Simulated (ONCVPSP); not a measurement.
## Run report: Ga, pseudopotential generation

Gallium (Ga, Z = 31), core [Ne], reference valence 3s2 3p6 3d10 4s2 (an ion of charge +1), valence charge 21. Computed at this level: ONCV potential, PBEsol, scalar-relativistic, made with ONCVPSP 4.0.1.

Input file:
```
# ATOM AND REFERENCE CONFIGURATION
# atsym  z   nc   nv     iexc    psfile
  Ga 31.00    3    4  -116133      upf
#
#   n    l    f
    1    0    2.00
    2    0    2.00
    2    1    6.00
    3    0    2.00
    3    1    6.00
    3    2   10.00
    4    0    2.00
#
# PSEUDOPOTENTIAL AND OPTIMIZATION
# lmax
    2
#
#   l,   rc,      ep,       ncon, nbas, qcut
    0    1.10    0.00    4    8    9.70
    1    0.75    0.00    4    7   12.80
    2    1.00    0.00    4    9   17.30
#
# LOCAL POTENTIAL
# lloc, lpopt,  rc(5),   dvloc0
    4    4    0.75    4.00
#
# VANDERBILT-KLEINMAN-BYLANDER PROJECTORs
# l, nproj, debl
    0    2    2.40
    1    2    0.40
    2    2    0.60
#
# MODEL CORE CHARGE
# icmod, fcfact, rcfact
    3    4.25    1.10
#
# LOG DERIVATIVE ANALYSIS
# epsh1, epsh2, depsh
   -7.00    5.00    0.04
#
# OUTPUT GRID
# rlmax, drl
    6.00    0.01
#
# TEST CONFIGURATIONS
# ncnf
    4
# nvcnf
#   n    l    f
    5
    3    0    2.00
    3    1    6.00
    3    2   10.00
    4    0    2.00
    4    1    1.00
#
    4
    3    0    2.00
    3    1    6.00
    3    2   10.00
    4    0    1.00
#
    4
    3    0    2.00
    3    1    6.00
    3    2   10.00
    4    0    0.00
#
    5
    3    0    2.00
    3    1    6.00
    3    2   10.00
    4    0    1.00
    4    1    1.00
#
```

Hardware: 1 CPU thread, shared host.

Launched with:
```bash
oncvpsp.x < Ga.dat > Ga.out
```

The program's output (extracts):
```
ONCVPSP  (Optimized Norm-Conservinng Vanderbilt PSeudopotential)
scalar-relativistic version 4.0.1

#   n    l    f        energy (Ha)
    1    0    2.00    -3.7592734E+02
    2    0    2.00    -4.6653559E+01
    2    1    6.00    -4.0664474E+01
    3    0    2.00    -5.7360818E+00
    3    1    6.00    -3.9319953E+00
    3    2   10.00    -1.0090708E+00
    4    0    2.00    -6.0131681E-01

Reference configufation results
  iterations    27
  all-electron total energy (Ha)   -1.94225032D+03

Begin loop to  construct optimized pseudo wave functions
and semi-local pseudopoentials for all angular momenta

Calculating optimized projector #   1

 for l=   0

    Fraction of norm inside rc  0.949227
    Optimizing pswf for qcut=   9.69 a_B^-1,  ecut=  46.92 Ha
    Residual kinetic energy error=  4.81D-05 Ha

    Energy error per electron        Cutoff
         Ha          eV             Ha
         0.01000     0.27211       15.28
         0.00100     0.02721       35.23
         0.00010     0.00272       43.76
         0.00001     0.00027      130.69

Calculating optimized projector #   2

 for l=   0

    Fraction of norm inside rc  0.051980
    Optimizing pswf for qcut=   9.69 a_B^-1,  ecut=  46.92 Ha
    Residual kinetic energy error=  4.87D-05 Ha

    Energy error per electron        Cutoff
         Ha          eV             Ha
         0.01000     0.27211       12.13
         0.00100     0.02721       32.65
         0.00010     0.00272       43.67
         0.00001     0.00027      101.46

WARNING wellstate: negative energy specified for n= 4 l=  1
WARNING scattering state with energy  0.25000000
WARNING will be used for the first projector

   Wellstate for l =  1  n =  5
     eigenvalue =   0.2500
     asymptotic potential =   0.7500
     half-point radius =  5.6967

Calculating optimized projector #   1

 for l=   1

    Fraction of norm inside rc  0.655352
    Optimizing pswf for qcut=  12.81 a_B^-1,  ecut=  82.08 Ha
    Residual kinetic energy error=  3.73D-04 Ha

    Energy error per electron        Cutoff
         Ha          eV             Ha
         0.01000     0.27211       40.85
         0.00100     0.02721       52.16
         0.00010     0.00272      209.76
         0.00001     0.00027      268.55

Calculating optimized projector #   2

 for l=   1

    Fraction of norm inside rc  0.014724
    Optimizing pswf for qcut=  12.81 a_B^-1,  ecut=  82.08 Ha
    Residual kinetic energy error=  2.01D-05 Ha

    Energy error per electron        Cutoff
         Ha          eV             Ha
         0.01000     0.27211       26.97
         0.00100     0.02721       38.92
         0.00010     0.00272       49.49
         0.00001     0.00027       92.72

WARNING wellstate: negative energy specified for n= 4 l=  2
WARNING scattering state with energy  0.25000000
WARNING will be used for the first projector

   Wellstate for l =  2  n =  4
     eigenvalue =   0.2500
     asymptotic potential =   0.7500
     half-point radius =  3.7855

Calculating optimized projector #   1

 for l=   2

    Fraction of norm inside rc  0.742567
    Optimizing pswf for qcut=  17.31 a_B^-1,  ecut= 149.76 Ha
    Residual kinetic energy error=  2.54D-07 Ha

    Energy error per electron        Cutoff
         Ha          eV             Ha
         0.01000     0.27211       92.91
         0.00100     0.02721      110.09
         0.00010     0.00272      123.84
         0.00001     0.00027      134.71

Calculating optimized projector #   2

 for l=   2

    Fraction of norm inside rc  0.046228
    Optimizing pswf for qcut=  17.31 a_B^-1,  ecut= 149.76 Ha
    Residual kinetic energy error=  5.12D-08 Ha

    Energy error per electron        Cutoff
         Ha          eV             Ha
         0.01000     0.27211       73.55
         0.00100     0.02721       95.56
         0.00010     0.00272      113.29
         0.00001     0.00027      127.29

Construct Vanderbilt / Kleinmman-Bylander projectors

B matrix Hermiticity error, ll=   0
   1   2    8.1575E-04

  Orthonormal projector coefficients  1.0436E+01  2.4235E+00

B matrix Hermiticity error, ll=   1
   1   2   -4.3127E-04

  Orthonormal projector coefficients -2.2656E+00  2.1891E+00

B matrix Hermiticity error, ll=   2
   1   2    1.4431E-04

  Orthonormal projector coefficients -2.2564E+01 -5.2819E+00

Model core correction analysis
  based on d2Exc/dn_idn_j

d2excae - all-electron derivatives

   -4.423577D-02   -4.145945D-02   -3.246633D-02   -2.557677D-03
   -4.145959D-02   -4.020340D-02   -3.204569D-02   -3.039671D-03
   -3.246662D-02   -3.204586D-02   -3.052755D-02   -6.982977D-03
   -2.557551D-03   -3.039411D-03   -6.981395D-03   -4.112731D-02

d2excps - pseudofunction derivatives with no core correction

   -5.339854D-02   -4.283966D-02   -3.563231D-02   -3.535024D-03
   -4.284063D-02   -4.146224D-02   -3.586577D-02   -3.147724D-03
   -3.563279D-02   -3.586589D-02   -3.280986D-02   -7.094628D-03
   -3.535428D-03   -3.147462D-03   -7.093049D-03   -4.121210D-02

rms 2nd derivative error    3.018306E-03

rmatch, rhocmatch    0.3177  112.1395

Teter function model core charge with specified parameters

d2excps - pseudofunction derivatives with core correction

   -4.367593D-02   -4.085444D-02   -3.491971D-02   -2.706816D-03
   -4.085446D-02   -4.063778D-02   -3.539783D-02   -2.984846D-03
   -3.491984D-02   -3.539794D-02   -3.246826D-02   -7.039502D-03
   -2.706684D-03   -2.984580D-03   -7.037923D-03   -4.114141D-02

rms 2nd derivative error    1.572586E-03

Pseudoatom total energy -257.329458

Diagnostic tests using Vanderbilt-Kleinman-Bylander pseudopotentials
  1 or more projectors used as specified by nproj input data

   l    rcore       rmatch      e in        delta e   norm test  slope test

   0   1.1026824   1.1361622  -5.7360818   0.0000140   1.0002705   1.0002507
   0   1.1026824   1.1361622  -0.6013168   0.0000139   1.0000663   1.0000520

   1   0.7519339   0.7747642  -3.9319953  -0.0000162   1.0002692   1.0003821
   1   0.7519339   0.7747642   0.2500000   0.0001811   1.0006147   1.0006147

   2   1.0020346   1.0324586  -1.0090708  -0.0000158   1.0001914   1.0002099
   2   1.0020346   1.0324586   0.2500000  -0.0000131   1.0003611   1.0003611

 Testing for bound ghosts
   n   l    E NL Schr. Eq   E Basis Diag.   E Cutoff

   1   0       -5.736068       -5.736066    217.27
   2   0       -0.601303       -0.443511    217.27

   2   1       -3.932012       -3.928606    392.76

   3   2       -1.009087       -1.003220    441.47

 Testing for highly-localized positive-energy ghosts
       l    <radius>/rc     E Basis Diag.   E Cutoff

Test configuration 0

   n   l     f        eae           eps        diff
   1   0  2.0000 -375.92733777
   2   0  2.0000  -46.65355864
   2   1  6.0000  -40.66447422
   3   0  2.0000   -5.73608184   -5.73606784    1.40D-05
   3   1  6.0000   -3.93199529   -3.93201153   -1.62D-05
   3   2 10.0000   -1.00907077   -1.00908657   -1.58D-05
   4   0  2.0000   -0.60131681   -0.60130296    1.39D-05

    Total energies and differences
      AE_ref= -1.94225032D+03  AE_tst= -1.94225032D+03  dif=  0.00D+00
      PS_ref= -2.57329458D+02  PS_tst= -2.57329458D+02  dif=  1.42D-12
      PSP excitation error= -1.42D-12

Test configuration 1

   n   l     f        eae           eps        diff
   1   0  2.0000 -375.61965393
   2   0  2.0000  -46.34864928
   2   1  6.0000  -40.35920948
   3   0  2.0000   -5.43072042   -5.43090187   -1.81D-04
   3   1  6.0000   -3.62649692   -3.62661104   -1.14D-04
   3   2 10.0000   -0.70419174   -0.70417710    1.46D-05
   4   0  2.0000   -0.32937413   -0.32937586   -1.73D-06
   4   1  1.0000   -0.09447944   -0.09447331    6.13D-06

    Total energies and differences
      AE_ref= -1.94225032D+03  AE_tst= -1.94245904D+03  dif= -2.09D-01
      PS_ref= -2.57329458D+02  PS_tst= -2.57538202D+02  dif= -2.09D-01
      PSP excitation error=  1.59D-05

Test configuration 2

   n   l     f        eae           eps        diff
   1   0  2.0000 -376.37605627
   2   0  2.0000  -47.09223196
   2   1  6.0000  -41.10399110
   3   0  2.0000   -6.17882276   -6.17902655   -2.04D-04
   3   1  6.0000   -4.37474556   -4.37469044    5.51D-05
   3   2 10.0000   -1.44746884   -1.44774129   -2.72D-04
   4   0  1.0000   -0.95668758   -0.95665155    3.60D-05

    Total energies and differences
      AE_ref= -1.94225032D+03  AE_tst= -1.94147356D+03  dif=  7.77D-01
      PS_ref= -2.57329458D+02  PS_tst= -2.56552646D+02  dif=  7.77D-01
      PSP excitation error= -5.86D-05

Test configuration 3

   n   l     f        eae           eps        diff
   1   0  2.0000 -376.87265926
   2   0  2.0000  -47.57482234
   2   1  6.0000  -41.58775287
   3   0  2.0000   -6.66601193   -6.66666542   -6.53D-04
   3   1  6.0000   -4.86164884   -4.86157889    6.99D-05
   3   2 10.0000   -1.92780147   -1.92849435   -6.93D-04

    Total energies and differences
      AE_ref= -1.94225032D+03  AE_tst= -1.94032986D+03  dif=  1.92D+00
      PS_ref= -2.57329458D+02  PS_tst= -2.55408879D+02  dif=  1.92D+00
      PSP excitation error= -1.27D-04

Test configuration 4

   n   l     f        eae           eps        diff
   1   0  2.0000 -375.99666368
   2   0  2.0000  -46.71953091
   2   1  6.0000  -40.73053345
   3   0  2.0000   -5.80516360   -5.80556422   -4.01D-04
   3   1  6.0000   -4.00098021   -4.00108047   -1.00D-04
   3   2 10.0000   -1.07587272   -1.07604470   -1.72D-04
   4   0  1.0000   -0.64128132   -0.64127929    2.04D-06
   4   1  1.0000   -0.36571046   -0.36568898    2.15D-05

    Total energies and differences
      AE_ref= -1.94225032D+03  AE_tst= -1.94197818D+03  dif=  2.72D-01
      PS_ref= -2.57329458D+02  PS_tst= -2.57057293D+02  dif=  2.72D-01
      PSP excitation error= -3.25D-05
```

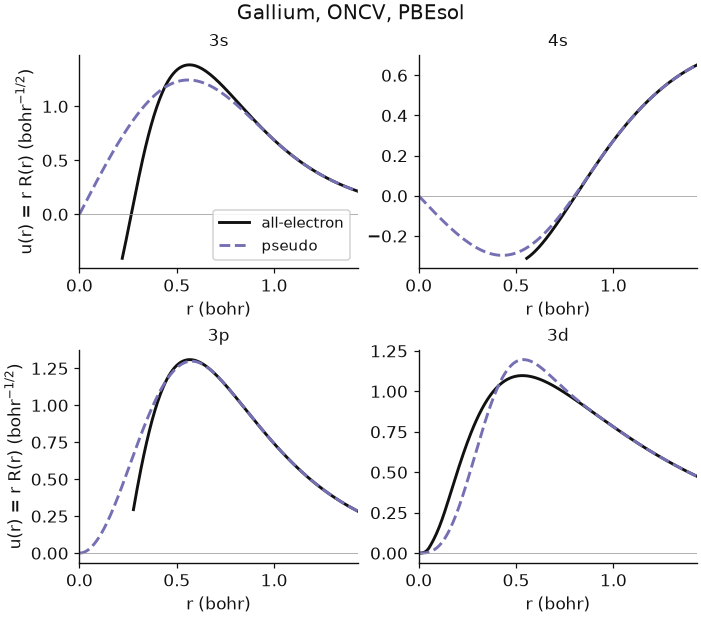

*Partial waves u(r) = r R(r), all-electron (solid) and pseudo (dashed). The innermost oscillations of some all-electron curves aren't drawn. Reference configuration 3s2 3p6 3d10 4s2.*

- Matching radii: 3s at 1.10 bohr; 4s at 1.10 bohr; 3p at 0.75 bohr; 3d at 1.00 bohr. The curves merge smoothly, so the plot gives these only roughly.
- Nodes of the pseudo-waves: 3s has no node; 4s has a node at about 0.8 bohr; 3p has no node; 3d has no node. A node in 4s is expected, since a lower shell of the same l is also in the valence and the two must stay orthogonal.

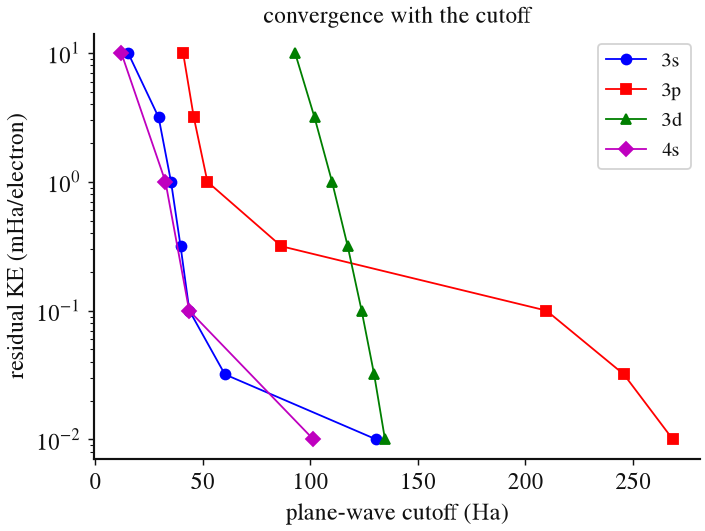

*Residual kinetic energy of the pseudo-waves (the first of each channel, and further valence shells) beyond the plane-wave cutoff, as the generator prints it.*

- Cutoffs for the occupied states: 110 Ha for 1 mHa and 210 Ha for 0.1 mHa per electron. The first is set by 3d.
- Hardest wave at 1 mHa per electron: 3d, with rc = 1.00 bohr and qcut = 17.3 1/bohr. The optimisation minimises, but can't always remove, the kinetic energy above qcut²/2 = 149.6 Ha, and a larger rc would as a rule soften the wave at some cost in transferability.
- Cutoffs for 1 mHa per electron: 3d: 110 Ha; 3p: 52 Ha; 3s: 35 Ha; 4s: 33 Ha.

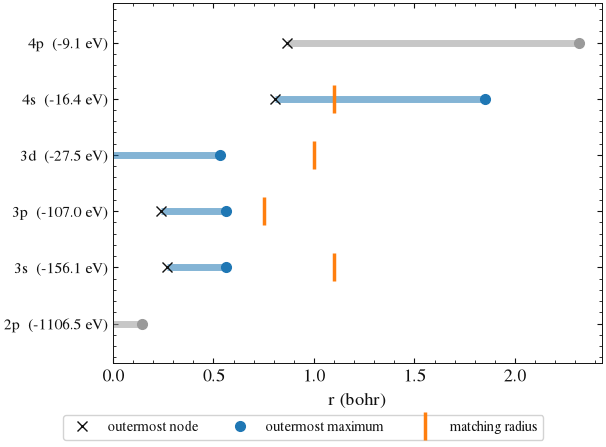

*Outer shells of the all-electron reference atom: each bar runs from the outermost node (or the nucleus) to the outermost maximum of u(r); the tick is the radius chosen for the pseudo-wave. Shells without a tick have no pseudo-wave of their own. Levels, nodes and maxima are from ld1.x, scalar-relativistic.*

- Radii against the shells: 3s: 1.10 bohr, outside the maximum; 3p: 0.75 bohr, outside the maximum; 3d: 1.00 bohr, outside the maximum; 4s: 1.10 bohr, between node and maximum.

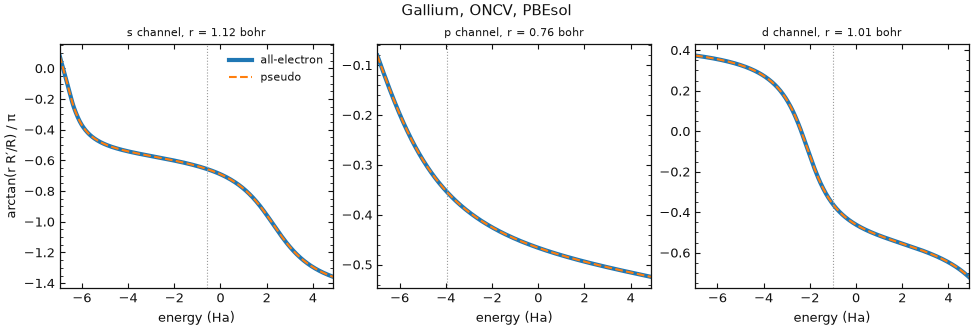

*Unwrapped phase arctan(r R′/R) in units of π against energy, all-electron (solid) and pseudo (dashed); the pseudo phase is matched to the all-electron one at the reference energy. Here R(r) is the radial function. The dotted line marks the reference energy of the channel. Not drawn: f: not judged.*

- Ghost states: the plot shows none: the two phases stay within 0.01 rad of each other in all channels drawn. The separate test gives: no bound ghost flagged; no localised positive-energy state flagged.
- Range over which the phases agree within 0.05 rad: s: over the whole range drawn; p: over the whole range drawn; d: over the whole range drawn.
- Poles, where the radial function vanishes at the test radius: s: all-electron at -4.9 Ha, pseudo at -4.9 Ha; p: all-electron at 2.5 Ha, pseudo at 2.5 Ha; d: all-electron at 0.7 Ha, pseudo at 0.7 Ha.

Key numbers:

- outcome: generated
- cutoffs needed: 110 Ha and 210 Ha (the cutoffs at which the residual kinetic energy of the hardest occupied pseudo-wave falls to 1 and 0.1 mHa per electron)
- ghost test: no bound ghost flagged; no localised positive-energy state flagged
- largest excitation error: -3.5 meV (all-electron minus pseudo) for 3s2 3p6 3d10 4s0, out of 4 test configurations
- rms error of d²Exc/dni dnj: 3.02 mHa without and 1.57 mHa with the model core
- range over which the phases arctan(r R′/R) at the test radius agree within 0.05 rad (a looser test near the poles than one of phase shifts): s: over the whole range computed; p: over the whole range computed; d: over the whole range computed; f: not judged, local potential alone
- wall time: 4.5 s

Remarks:

Warnings of the program, in the generation or the tests: wellstate: negative energy specified for n= 4 l= 1; wellstate: negative energy specified for n= 4 l= 2.
